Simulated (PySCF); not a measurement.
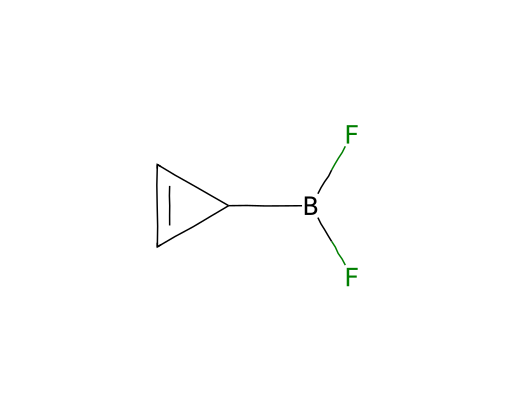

Figure made from data computed with PySCF.

2D structure.

### Give its SMILES.

FB(F)C1C=C1

### What is the molecular formula?

C3H3BF2.

### An optimisation with PBE0-D3(BJ)/def2-SVP gave a structure of which point group?

Cs. Other conformers may differ.

The PBE0-D3(BJ)/def2-SVP geometry optimisation behind this (9 atoms in its input) took 54 s of wall time on one thread (processor not recorded).
